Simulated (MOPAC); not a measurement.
Frequency calculation of C2H5NSSi (part 1 of 3)

System: C2H5NSSi.
Method: PM7, closed shell, dispersion built in (MOPAC 23.2.5).

The geometry was optimised with PM7.

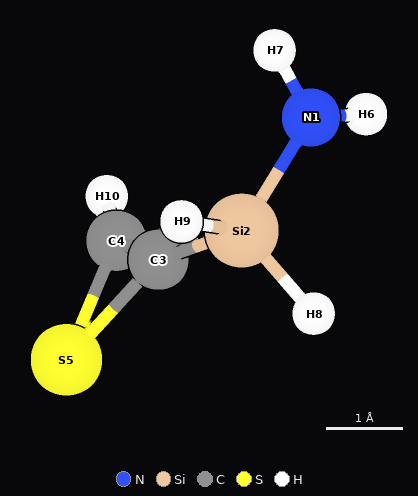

**Figure 1.** The input geometry (ball-and-stick view, seen at a tilt; atoms are numbered from 1 in the order of the input). Bond lengths as drawn: C–C 1.32 Å, C–H 1.05 Å, C–S 1.84 to 1.87 Å, C–Si 1.78 Å, H–N 1.01 Å, H–Si 1.46 Å and N–Si 1.77 Å.

The input (run.mop):
```
PM7 THERMO PRECISE FORCE AUX(PRECISION=9) THREADS=1
frequencies of C2H5NSSi

N     -1.006408 1     0.621459 1     1.476526 1
Si    -0.566844 1     0.770485 1    -0.229004 1
C      0.587843 1    -0.459106 1    -0.805251 1
C      1.365349 1    -1.513544 1    -0.632904 1
S      1.469547 1    -0.940403 1    -2.377854 1
H     -1.581376 1    -0.155407 1     1.776788 1
H     -0.319834 1     0.835357 1     2.188683 1
H     -1.786373 1     0.652543 1    -1.024557 1
H      0.037198 1     2.085409 1    -0.429711 1
H      1.776334 1    -2.274486 1    -0.038768 1
```

Machine: 1 thread of Arm Neoverse N1, 98 GiB of memory available, shared host.

Command:
```bash
mopac run.mop
```

What the program printed:
```
MOPAC v23.2.5
PM7 CALCULATION RESULTS

 *  PM7        - The PM7 Hamiltonian to be used
 *  PRECISE    - TIGHTER CRITERIA TO BE USED
 *  FORCE      - FORCE CALCULATION SPECIFIED
 *  THREADS=1  - MULTI-THREADING NOT USED
 *  AUX        - OUTPUT AUXILIARY INFORMATION
 *  THERMO     - THERMODYNAMIC QUANTITIES TO BE CALCULATED
PM7 THERMO PRECISE FORCE AUX(PRECISION=9) THREADS=1
 frequencies of C2H5NSSi

   ATOM   CHEMICAL          X               Y               Z
  NUMBER   SYMBOL      (ANGSTROMS)     (ANGSTROMS)     (ANGSTROMS)

     1       N         -1.00640800  *   0.62145900  *   1.47652600  *
     2      Si         -0.56684400  *   0.77048500  *  -0.22900400  *
     3       C          0.58784300  *  -0.45910600  *  -0.80525100  *
     4       C          1.36534900  *  -1.51354400  *  -0.63290400  *
     5       S          1.46954700  *  -0.94040300  *  -2.37785400  *
     6       H         -1.58137600  *  -0.15540700  *   1.77678800  *
     7       H         -0.31983400  *   0.83535700  *   2.18868300  *
     8       H         -1.78637300  *   0.65254300  *  -1.02455700  *
     9       H          0.03719800  *   2.08540900  *  -0.42971100  *
    10       H          1.77633400  *  -2.27448600  *  -0.03876800  *

          CARTESIAN COORDINATES

    NO.       ATOM           X           Y           Z

     1         N         -1.0064      0.6215      1.4765
     2        Si         -0.5668      0.7705     -0.2290
     3         C          0.5878     -0.4591     -0.8053
     4         C          1.3653     -1.5135     -0.6329
     5         S          1.4695     -0.9404     -2.3779
     6         H         -1.5814     -0.1554      1.7768
     7         H         -0.3198      0.8354      2.1887
     8         H         -1.7864      0.6525     -1.0246
     9         H          0.0372      2.0854     -0.4297
    10         H          1.7763     -2.2745     -0.0388

           Empirical Formula: C2 H5 N Si S  =    10 atoms

      MOLECULAR POINT GROUP   :   Cs

      RHF CALCULATION, NO. OF DOUBLY OCCUPIED LEVELS = 14

          HEAT OF FORMATION =      40.117210 KCALS/MOLE

          CARTESIAN COORDINATE DERIVATIVES

   NUMBER  ATOM         X            Y            Z

     1       N     -0.003296     0.000132     0.011728
     2      Si      0.007148    -0.000417     0.014093
     3       C      0.001119    -0.013333     0.000084
     4       C     -0.013165     0.007665    -0.018516
     5       S      0.004210    -0.005814     0.007643
     6       H      0.007241    -0.002445     0.005727
     7       H     -0.009345     0.004647    -0.015762
     8       H     -0.002166    -0.000761    -0.006456
     9       H      0.006270    -0.002475    -0.005478
    10       H      0.001985     0.012803     0.006935

 DIPOLE           X         Y         Z       TOTAL
 POINT-CHG.    -1.527    -0.872    -0.009     1.758
 HYBRID        -0.816     1.587     0.000     1.784
 SUM           -2.343     0.715    -0.009     2.449

          GRADIENT NORM =   0.04527

          MOLECULAR WEIGHT =  103.21

          ROTATIONAL CONSTANTS IN CM(-1)

          A =    0.32688508   B =    0.05098112   C =    0.04511111

           PRINCIPAL MOMENTS OF INERTIA IN UNITS OF 10**(-40)*GRAM-CM**2

          A =       85.6348   B =      549.0807   C =      620.5291

          ORIENTATION OF MOLECULE IN FORCE CALCULATION

    NO.       ATOM         X         Y         Z

     1          N      -2.4152   -1.3062   -0.0018
     2         Si      -0.6476   -1.3062   -0.0018
     3          C       0.0919    0.3157   -0.0018
     4          C       0.0301    1.6356   -0.0055
     5          S       1.7880    1.0937    0.0058
     6          H      -2.9134   -1.0061    0.8264
     7          H      -2.9136   -1.0053   -0.8297
     8          H      -0.1932   -2.0096    1.1952
     9          H      -0.1929   -2.0091   -1.1991
    10          H      -0.5052    2.5381   -0.0107

    FIRST DERIVATIVES WILL BE USED IN THE CALCULATION OF SECOND DERIVATIVES

          ESTIMATED TIME TO COMPLETE CALCULATION =        1.41 SECONDS

    FOR POINT-GROUP Cs   THERE ARE   2 UNIQUE SYMMETRY FUNCTIONS.

 STEP:   1 TIME =     0.04 SECS, INTEGRAL =      0.04 TIME LEFT: 172799.95
 STEP:   2 TIME =     0.04 SECS, INTEGRAL =      0.07 TIME LEFT: 172799.91
 STEP:   3 TIME =     0.04 SECS, INTEGRAL =      0.11 TIME LEFT: 172799.88
 STEP:   4 TIME =     0.04 SECS, INTEGRAL =      0.14 TIME LEFT: 172799.84
 STEP:   5 TIME =     0.04 SECS, INTEGRAL =      0.18 TIME LEFT: 172799.81
 STEP:   6 TIME =     0.04 SECS, INTEGRAL =      0.22 TIME LEFT: 172799.77
 STEP:   7 TIME =     0.04 SECS, INTEGRAL =      0.26 TIME LEFT: 172799.73
 STEP:   8 TIME =     0.04 SECS, INTEGRAL =      0.30 TIME LEFT: 172799.69
 STEP:   9 TIME =     0.06 SECS, INTEGRAL =      0.36 TIME LEFT: 172799.63
 STEP:  10 TIME =     0.04 SECS, INTEGRAL =      0.40 TIME LEFT: 172799.59
 STEP:  11 TIME =     0.04 SECS, INTEGRAL =      0.44 TIME LEFT: 172799.55
 STEP:  12 TIME =     0.07 SECS, INTEGRAL =      0.50 TIME LEFT: 172799.48
 STEP:  13 TIME =     0.04 SECS, INTEGRAL =      0.55 TIME LEFT: 172799.44
 STEP:  14 TIME =     0.04 SECS, INTEGRAL =      0.59 TIME LEFT: 172799.40
 STEP:  15 TIME =     0.05 SECS, INTEGRAL =      0.64 TIME LEFT: 172799.35
 STEP:  16 TIME =     0.04 SECS, INTEGRAL =      0.68 TIME LEFT: 172799.31
 STEP:  17 TIME =     0.04 SECS, INTEGRAL =      0.72 TIME LEFT: 172799.27
 STEP:  18 TIME =     0.03 SECS, INTEGRAL =      0.75 TIME LEFT: 172799.24
 STEP:  19                       INTEGRAL =      0.75 TIME LEFT: 172799.24
 STEP:  20                       INTEGRAL =      0.75 TIME LEFT: 172799.24
 STEP:  21                       INTEGRAL =      0.75 TIME LEFT: 172799.24
 STEP:  22 TIME =     0.04 SECS, INTEGRAL =      0.79 TIME LEFT: 172799.20
 STEP:  23 TIME =     0.04 SECS, INTEGRAL =      0.82 TIME LEFT: 172799.16
 STEP:  24 TIME =     0.04 SECS, INTEGRAL =      0.86 TIME LEFT: 172799.13
 STEP:  25                       INTEGRAL =      0.86 TIME LEFT: 172799.13
 STEP:  26                       INTEGRAL =      0.86 TIME LEFT: 172799.13
 STEP:  27                       INTEGRAL =      0.86 TIME LEFT: 172799.13
 STEP:  28 TIME =     0.04 SECS, INTEGRAL =      0.89 TIME LEFT: 172799.09
 STEP:  29 TIME =     0.04 SECS, INTEGRAL =      0.93 TIME LEFT: 172799.05
 STEP:  30 TIME =     0.05 SECS, INTEGRAL =      0.98 TIME LEFT: 172799.00

(To convert to Hartree/Bohr^2, multiply by (10^(-21) x N x a0^2)/(4.184 x 627.51) =  0.0642)

           FORCE MATRIX IN MILLIDYNES/ANGSTROM

                  N  1      Si  2       C  3       C  4       S  5       H  6
 ------------------------------------------------------------------------------
     N    1   9.369618
    Si    2   3.295024   8.995507
     C    3   0.370129   2.312691  58.734518
     C    4   0.073954   0.462741  55.690978  59.552802
     S    5   0.109053   0.303639   2.557705   2.638821   3.991104
     H    6   3.830879   0.615987   0.029748   0.013536   0.019576   4.399804
     H    7   3.830698   0.615952   0.029688   0.013757   0.019871   0.655589
     H    8   0.274654   2.837850   0.241410   0.017385   0.011959   0.020513
     H    9   0.274568   2.837472   0.241520   0.017333   0.011910   0.036602
     H   10   0.025238   0.074601   0.576795   3.726528   0.436947   0.004731

                  H  7       H  8       H  9       H 10
 ------------------------------------------------------
     H    7   4.399804
     H    8   0.036579   3.065725
     H    9   0.020513   0.145187   3.065725
     H   10   0.004744   0.007785   0.007797   4.316959

          HEAT OF FORMATION =      40.117210 KCALS/MOLE

          ZERO POINT ENERGY      40.598 KCAL/MOL

           NORMAL COORDINATE ANALYSIS (Total motion = 1 Angstrom)

   Root No.       1         2         3         4         5         6         7         8

                 1 A"      1 A'      2 A"      2 A'      3 A"      3 A'      4 A'      4 A"

                  36.9     125.6     216.5     252.4     297.8     449.7     543.5     560.9

           1   -0.0003    0.0030    0.0001   -0.0707   -0.0000    0.0240   -0.0532    0.0001
           2    0.0001    0.1063   -0.0001   -0.0795    0.0000    0.0039   -0.0791   -0.0000
           3    0.0821   -0.0001   -0.0234   -0.0001    0.0046    0.0000   -0.0000   -0.0150
           4    0.0001    0.0061   -0.0000   -0.0725    0.0000    0.0012    0.0169   -0.0001
           5   -0.0001   -0.0458    0.0000   -0.0005   -0.0000    0.0790    0.0283    0.0001
           6   -0.0430   -0.0001    0.0077   -0.0002   -0.0086   -0.0001    0.0000    0.0430
           7    0.0001    0.0501   -0.0002    0.0690   -0.0003    0.1087    0.0296    0.0002
           8   -0.0001   -0.0663    0.0001   -0.0389    0.0002   -0.0379   -0.0093   -0.0001
           9   -0.0439    0.0003    0.0625    0.0003    0.1007    0.0004    0.0001   -0.0620
          10    0.0003   -0.0381    0.0001    0.0505    0.0001   -0.0775   -0.0066   -0.0000
          11   -0.0001   -0.0701   -0.0001   -0.0394   -0.0001   -0.0470   -0.0106    0.0000
          12   -0.0838    0.0003   -0.0299    0.0002   -0.0276   -0.0003   -0.0000    0.0038
          13   -0.0002   -0.0075    0.0000    0.0610    0.0000   -0.0161   -0.0046   -0.0000
          14    0.0001    0.0429   -0.0000    0.0761   -0.0000   -0.0313   -0.0040    0.0000
          15    0.0524   -0.0001   -0.0079    0.0001   -0.0085    0.0000   -0.0000    0.0026
          16    0.0589    0.0334   -0.0143   -0.1065    0.0034   -0.0481    0.1172   -0.0896
          17   -0.0239    0.1581   -0.2802   -0.1453    0.1995   -0.1497    0.3338   -0.0134
          18    0.1268   -0.0001    0.0696    0.0000   -0.0658    0.0040   -0.0187   -0.0697
          19   -0.0597    0.0332    0.0139   -0.1065   -0.0030   -0.0480    0.1170    0.0901
          20    0.0243    0.1585    0.2804   -0.1453   -0.1998   -0.1498    0.3339    0.0131
          21    0.1263    0.0001    0.0687   -0.0002   -0.0651   -0.0039    0.0184   -0.0692
          22    0.0824   -0.0420   -0.0269   -0.0778    0.0353    0.0139   -0.0296    0.1637
          23   -0.0394   -0.0752   -0.0907   -0.0071   -0.1266    0.0757    0.0167   -0.1988
          24   -0.0970   -0.0004   -0.0381   -0.0003   -0.0959   -0.0034    0.0085   -0.1458
          25   -0.0817   -0.0423    0.0272   -0.0778   -0.0347    0.0140   -0.0296   -0.1628
          26    0.0391   -0.0747    0.0905   -0.0071    0.1263    0.0755    0.0167    0.1983
          27   -0.0977   -0.0004   -0.0383   -0.0002   -0.0966    0.0035   -0.0087   -0.1476
          28    0.0005   -0.0995    0.0003    0.0055    0.0003   -0.1575   -0.0343   -0.0002
          29   -0.0003   -0.1062   -0.0002   -0.0636   -0.0002   -0.1012   -0.0269    0.0001
          30   -0.1448    0.0005   -0.0866    0.0002   -0.1043   -0.0006   -0.0001    0.0532

   Root No.       9        10        11        12        13        14        15        16

                 5 A'      6 A'      5 A"      7 A'      8 A'      6 A"      9 A'      7 A"

                 643.0     731.6     741.4     789.9     813.3     878.0     878.0     967.2

           1    0.0314   -0.0283   -0.0000    0.0175   -0.0210   -0.0042    0.1774   -0.0002
           2    0.0073   -0.0033   -0.0000    0.0004    0.0083    0.0008   -0.0326    0.0001
           3    0.0003    0.0000    0.0064    0.0000   -0.0000    0.0001    0.0004    0.0586
           4    0.0083   -0.0057   -0.0000    0.0080   -0.0203    0.0026   -0.1098    0.0001
           5    0.0504   -0.0697    0.0000   -0.0143   -0.0244    0.0000   -0.0017   -0.0000
           6   -0.0002    0.0001    0.0063    0.0001   -0.0000   -0.0015   -0.0003   -0.0211
           7    0.0068    0.2018    0.0001   -0.0144    0.0219   -0.0006    0.0192   -0.0000
           8   -0.0961    0.1113   -0.0001   -0.0092    0.0021   -0.0001    0.0090    0.0000
           9    0.0002    0.0005   -0.0344   -0.0000    0.0001    0.0396    0.0011    0.0025
          10    0.2938    0.0302   -0.0000    0.0014    0.0039    0.0006   -0.0072   -0.0000
          11   -0.0739    0.1140    0.0000   -0.0095    0.0017   -0.0004    0.0087   -0.0000
          12    0.0014   -0.0001    0.0003    0.0000    0.0001   -0.1206   -0.0037   -0.0004
          13   -0.1408   -0.0573   -0.0000    0.0022   -0.0027   -0.0000   -0.0003   -0.0000
          14    0.0217   -0.0185    0.0000    0.0015   -0.0004   -0.0000    0.0005    0.0000
          15   -0.0006   -0.0002    0.0009    0.0000   -0.0000    0.0069    0.0003   -0.0001
          16    0.0090   -0.0365    0.0771    0.0153   -0.0070   -0.0054    0.2352   -0.3160
          17   -0.0428   -0.0264    0.0483   -0.0089    0.0412   -0.0041    0.1349   -0.0475
          18    0.0026    0.0001    0.0418    0.0019   -0.0005    0.0000    0.0069   -0.1409
          19    0.0087   -0.0366   -0.0773    0.0153   -0.0071   -0.0058    0.2355    0.3169
          20   -0.0425   -0.0264   -0.0482   -0.0089    0.0413   -0.0023    0.1347    0.0470
          21   -0.0016    0.0001    0.0414   -0.0019    0.0004    0.0003   -0.0066   -0.1391
          22    0.0272   -0.1395   -0.2927   -0.2096    0.3339    0.0086   -0.0195   -0.1072
          23    0.0241   -0.0635   -0.2054    0.2972    0.2311    0.0160   -0.0116   -0.0051
          24   -0.0183    0.0484   -0.0048    0.2582    0.0149    0.0064   -0.0373    0.0173
          25    0.0266   -0.1394    0.2927   -0.2079    0.3339   -0.0077   -0.0198    0.1071
          26    0.0246   -0.0636    0.2053    0.2962    0.2312   -0.0154   -0.0128    0.0052
          27    0.0177   -0.0492   -0.0037   -0.2605   -0.0137    0.0046    0.0381    0.0179
          28    0.1582   -0.0363   -0.0001    0.0053   -0.0162   -0.0032    0.0285    0.0000
          29   -0.1331    0.0726    0.0001   -0.0075   -0.0122    0.0007    0.0270    0.0000
          30    0.0013   -0.0001    0.0362   -0.0000    0.0001    0.7755    0.0215   -0.0013

   Root No.      17        18        19        20        21        22        23        24

                10 A'     11 A'      8 A"     12 A'     13 A'      9 A"     14 A'     15 A'

                 970.7    1605.2    2297.8    2301.1    2721.4    2744.0    2791.1    4041.3
```

The MOPAC run behind this (10 atoms in its input) took 1.3 s of wall time on one thread of Arm Neoverse N1. The machine was shared with other jobs.
